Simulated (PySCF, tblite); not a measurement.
# C2H14OSi5: geometry, infrared bands and NMR shifts, part 2 of 2

tblite 0.8.0 and PySCF 2.14.0. Atoms count from 0. Earlier steps stand in the parts before.

### 4 Nuclear shieldings: PBE0/pcSseg-1

The job: settings as JSON, then the geometry in Å.

```
{"job": {"kind": "nmr", "xc": "PBE0", "basis": "pcSseg-1"}, "charge": 0, "multiplicity": 1}
C     -1.711512     2.159446     0.827249
Si    -0.335248     1.286950    -0.170617
Si    -1.049019    -0.871308    -0.909487
C     -2.914318    -1.212454    -0.667334
Si     0.373622    -1.881478     0.703604
Si     1.253825     0.240108     1.229342
O      2.730286     0.377370     0.512469
Si     3.719677     0.166972    -0.736718
H     -1.365021     3.076958     1.293865
H     -2.556708     2.414581     0.195617
H     -2.081159     1.512298     1.617907
H      0.075826     2.296476    -1.172001
H     -0.803655    -1.231389    -2.323428
H     -3.523325    -0.607836    -1.333395
H     -3.216523    -0.981889     0.350060
H     -3.162293    -2.253695    -0.851976
H     -0.320621    -2.555949     1.815981
H      1.297089    -2.927692     0.235378
H      1.636013     0.678165     2.581891
H      2.997959     0.559767    -1.949518
H      4.078145    -1.249931    -0.791130
H      4.866548     1.023915    -0.458610
```

Method: GIAO PBE0/pcSseg-1 NMR shielding, non-relativistic, gas phase.

Output:

```text
coarse grid: 20064 points
cycle   1  E = -1606.3336421878  dE =  4.110e-01  |g| = 8.714e-01  |ddm| = 4.310e+00
cycle   2  E = -1606.0426434977  dE =  2.910e-01  |g| = 1.475e+00  |ddm| = 2.852e+00
cycle   3  E = -1606.4759979190  dE = -4.334e-01  |g| = 1.556e-01  |ddm| = 2.292e+00
cycle   4  E = -1606.4803620786  dE = -4.364e-03  |g| = 6.603e-02  |ddm| = 2.553e-01
cycle   5  E = -1606.4814863600  dE = -1.124e-03  |g| = 1.001e-02  |ddm| = 8.395e-02
cycle   6  E = -1606.4815171622  dE = -3.080e-05  |g| = 2.447e-03  |ddm| = 2.182e-02
cycle   7  E = -1606.4815188819  dE = -1.720e-06  |g| = 5.485e-04  |ddm| = 4.697e-03
final grid: 168464 points
cycle   8  E = -1606.5349824026  dE = -2.210e-05  |g| = 9.600e-03  |ddm| = 2.483e-02
cycle   9  E = -1606.5349610860  dE =  2.132e-05  |g| = 1.393e-02  |ddm| = 2.370e-02
cycle  10  E = -1606.5350010268  dE = -3.994e-05  |g| = 1.423e-03  |ddm| = 1.648e-02
cycle  11  E = -1606.5350014160  dE = -3.892e-07  |g| = 2.827e-04  |ddm| = 1.906e-03
cycle  12  E = -1606.5350014345  dE = -1.847e-08  |g| = 6.301e-05  |ddm| = 4.167e-04
cycle  13  E = -1606.5350014356  dE = -1.157e-09  |g| = 1.739e-05  |ddm| = 1.450e-04
cycle  14  E = -1606.5350014357  dE = -1.105e-10  |g| = 3.787e-06  |ddm| = 3.514e-05
converged SCF energy = -1606.5350014357

GIAO shielding tensors (ppm)
atom      isotropic    diamagn.    paramagn.     s11        s22        s33       span
  0 C      197.113     253.288     -56.175    188.427    197.456    205.456     17.030
  1 Si     388.923     883.554    -494.632    330.817    390.884    445.067    114.250
  2 Si     406.537     882.856    -476.318    360.899    420.916    437.798     76.899
  3 C      193.505     252.159     -58.654    187.019    194.148    199.347     12.328
  4 Si     444.726     883.131    -438.405    389.873    431.130    513.175    123.302
  5 Si     328.232     879.961    -551.729    260.174    337.301    387.222    127.048
  6 O      344.899     400.478     -55.578    232.163    396.578    405.957    173.794
  7 Si     393.446     880.622    -487.177    352.687    361.462    466.188    113.501
  8 H       31.379      30.155       1.225     26.030     28.239     39.869     13.839
  9 H       31.490      30.701       0.789     26.281     29.031     39.158     12.877
 10 H       31.657      32.819      -1.162     27.066     30.356     37.549     10.483
 11 H       26.613      32.057      -5.443     23.506     25.146     31.188      7.682
 12 H       26.860      31.873      -5.013     23.461     25.478     31.642      8.181
 13 H       31.372      30.131       1.241     26.437     28.397     39.282     12.845
 14 H       31.484      32.228      -0.744     26.815     30.190     37.446     10.631
 15 H       31.223      29.175       2.049     26.030     28.277     39.364     13.334
 16 H       27.797      30.913      -3.117     24.448     25.846     33.095      8.647
 17 H       27.362      31.135      -3.772     23.862     25.169     33.056      9.193
 18 H       25.070      29.806      -4.737     21.486     24.511     29.213      7.727
 19 H       26.774      31.362      -4.588     22.973     26.490     30.859      7.886
 20 H       26.717      29.830      -3.113     23.180     25.489     31.483      8.303
 21 H       26.729      28.334      -1.605     23.047     24.684     32.456      9.409
```

It took 3.8 min on 1 thread of Intel Xeon at 2.50GHz, shared host; peak memory 1.1 GiB.

The references, computed at this level on geometries of the same kind, shield at (ppm): ¹H TMS 31.72, ¹³C TMS 186.9, ²⁹Si TMS 349.2, ¹⁷O H2O 336.1. Their shielding less the atom's gives the shift. The references are single molecules in the gas phase, so shifts against H2O, NH3, PH3, H3PO4 or CFCl3 are not on the usual liquid scales and can be off by tens of ppm. Atoms listed in one row are averaged.

| atoms | environment | σ (ppm) | δ (ppm) | δ scaled to CDCl3 |
| --- | --- | --- | --- | --- |
| C3 | methyl carbon bonded to Si | 193.5 | -6.6 | -8.3 |
| C0 | methyl carbon bonded to Si | 197.1 | -10.2 | -11.9 |
| H18 | hydrogen on a silicon bonded to O, 2 Si, in a 4-membered ring | 25.07 | 6.65 | – |
| H11 | hydrogen on a silicon bonded to C, 2 Si, in a 4-membered ring | 26.61 | 5.10 | – |
| H19, H20, H21 | hydrogen on a silicon bonded to O | 26.74 | 4.98 | – |
| H12 | hydrogen on a silicon bonded to C, 2 Si, in a 4-membered ring | 26.86 | 4.86 | – |
| H17 | hydrogen on a silicon bonded to 2 Si, in a 4-membered ring | 27.36 | 4.35 | – |
| H16 | hydrogen on a silicon bonded to 2 Si, in a 4-membered ring | 27.80 | 3.92 | – |
| H13, H14, H15 | hydrogen on a methyl carbon bonded to Si | 31.36 | 0.36 | 0.44 |
| H8, H9, H10 | hydrogen on a methyl carbon bonded to Si | 31.51 | 0.21 | 0.30 |
| Si5 | silicon bonded to O, 2 Si, H, in a 4-membered ring | 328.2 | 20.9 | – |
| Si1 | silicon bonded to C, 2 Si, H, in a 4-membered ring | 388.9 | -39.8 | – |
| Si7 | silicon bonded to O, 3 H | 393.4 | -44.3 | – |
| Si2 | silicon bonded to C, 2 Si, H, in a 4-membered ring | 406.5 | -57.4 | – |
| Si4 | silicon bonded to 2 Si, 2 H, in a 4-membered ring | 444.7 | -95.6 | – |
| O6 | oxygen bonded to 2 Si | 344.9 | -8.8 | – |

The scaled column applies a straight-line fit of computed shieldings to shifts measured in CDCl3 (root-mean-square error 0.16 ppm for H, 1.9 ppm for C).

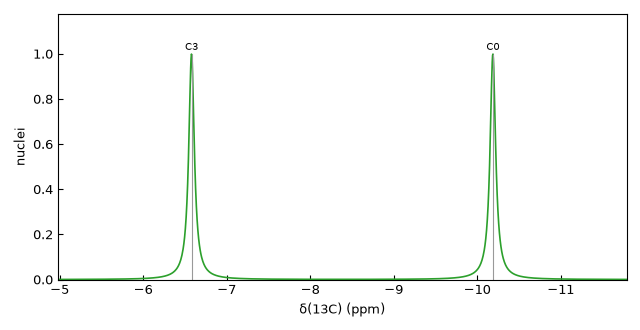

¹³C lines at the computed shifts, without couplings. Lines are broadened to a width of 0.08 ppm (Lorentzian).

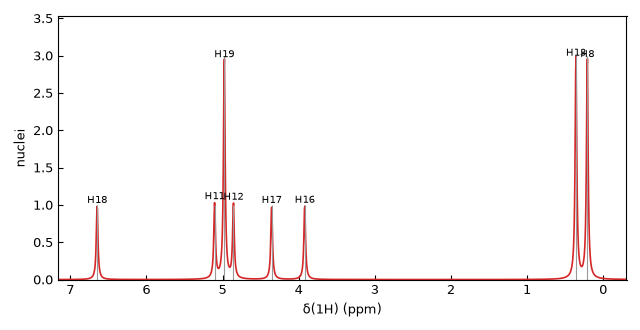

¹H lines at the computed shifts, without couplings. Lines are broadened to a width of 0.03 ppm (Lorentzian).

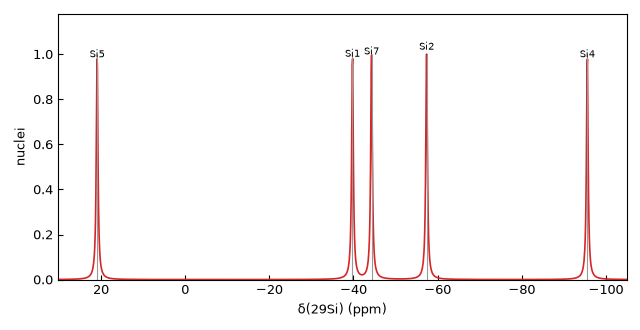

²⁹Si lines at the computed shifts, without couplings. Lines are broadened to a width of 0.47 ppm (Lorentzian).

The run also stored atomic charges by several schemes (e):

| atoms | Mulliken | IAO | Hirshfeld | ESP fit |
| --- | --- | --- | --- | --- |
| C0 | -0.58 | -0.68 | -0.21 | -0.52 |
| Si1 | 0.11 | 0.29 | 0.18 | 0.27 |
| Si2 | 0.15 | 0.32 | 0.18 | 0.21 |
| C3 | -0.58 | -0.68 | -0.21 | -0.42 |
| Si4 | 0.02 | 0.09 | 0.12 | 0.07 |
| Si5 | 0.53 | 0.61 | 0.25 | 0.27 |
| O6 | -0.73 | -0.88 | -0.31 | -0.41 |
| Si7 | 0.73 | 0.88 | 0.38 | 0.61 |

ESP fit charges:

C0 -0.52; Si1 0.27; Si2 0.21; C3 -0.42; Si4 0.07; Si5 0.27; O6 -0.41; Si7 0.61; H8 0.13; H9 0.14; H10 0.12; H11 -0.10; H12 -0.10; H13 0.12; H14 0.09; H15 0.12; H16 -0.07; H17 -0.05; H18 -0.07; H19 -0.16; H20 -0.13; H21 -0.12

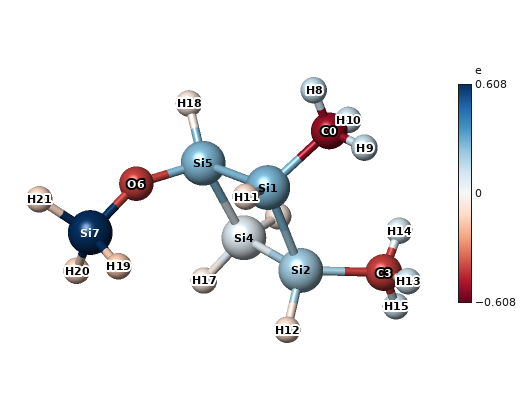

ESP fit charges, as colours on the atoms.

Mayer bond orders: C0–Si1 0.93, Si1–Si2 0.83, Si2–C3 0.94, Si2–Si4 0.85, Si4–Si5 0.89, Si5–O6 0.84, O6–Si7 0.95, Si5–Si1 0.88.

Ring of atoms Si1, Si2, Si4, Si5: NICS(0) 3.0, NICS(1) -0.4, NICS(1)zz 4.7 ppm (means of both faces).

The fields below are evaluated on a grid from the run's orbitals.

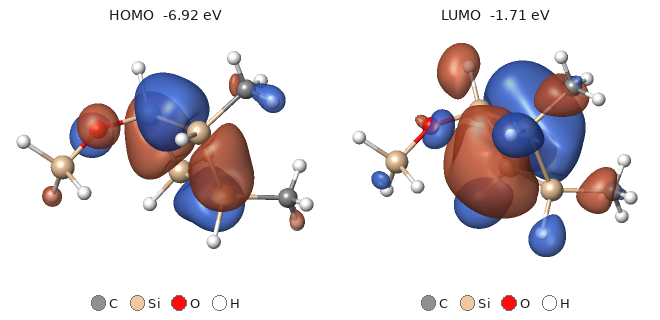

Frontier orbitals at PBE0/pcSseg-1; each surface holds 70 % of the orbital's density, blue and red mark the sign.

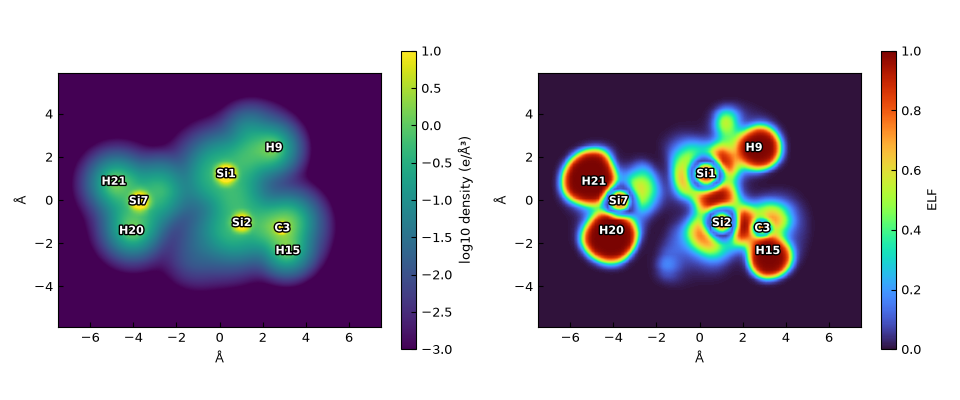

Density (left) and ELF (right) in a plane through or near 8 of the atoms.

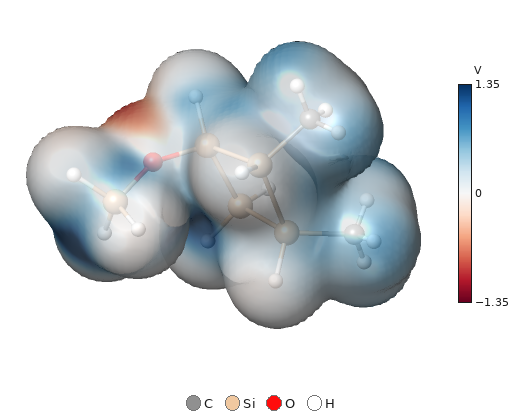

The potential that a unit positive charge feels on the 0.002 e/bohr³ surface, from -0.76 V near O6 to 1.35 V near Si5.

### 5 What came out

What follows sums up all 2 parts.

```
                                                              quantity                                               value
                             strongest single infrared mode (GFN2-xTB)                               2134 cm⁻¹, 613 km/mol
                                          zero-point energy (GFN2-xTB)                                       89.6 kcal/mol
                                ¹³C shifts against TMS (PBE0/pcSseg-1)                                     -6.6, -10.2 ppm
¹H shifts against TMS (PBE0/pcSseg-1, means over atoms taken as alike)  6.65, 5.10, 4.98, 4.86, 4.35, 3.92, 0.36, 0.21 ppm
                               ²⁹Si shifts against TMS (PBE0/pcSseg-1)                20.9, -39.8, -44.3, -57.4, -95.6 ppm
                                ¹⁷O shifts against H2O (PBE0/pcSseg-1)                                            -8.8 ppm
                                 surface potential, least and greatest                                  -0.76 V and 1.35 V
```

Relaxing lowered the energy by 2.122 eV in 278 steps; the close pair that moved most is Si1–Si5, from 2.218 to 2.362 Å. The lowest mode is slightly imaginary (4i cm⁻¹), a soft motion within the noise of the Hessian, so the minimum is not strictly shown. The strongest single mode, at 2134 cm⁻¹, moves mainly H16. GFN2-xTB is a fitted tight-binding method: band positions and strengths are rough. Its intensities can rank the bands wrongly. At PBE0/pcSseg-1: Shielding is most anisotropic at O6 (span 174 ppm, paramagnetic term -56 ppm). By nearest atom (PBE0/pcSseg-1), the HOMO sits on Si1, Si5 about 20 % each; Si4 16 % and the LUMO on Si5 17 %; Si1, Si4 about 11 % each.
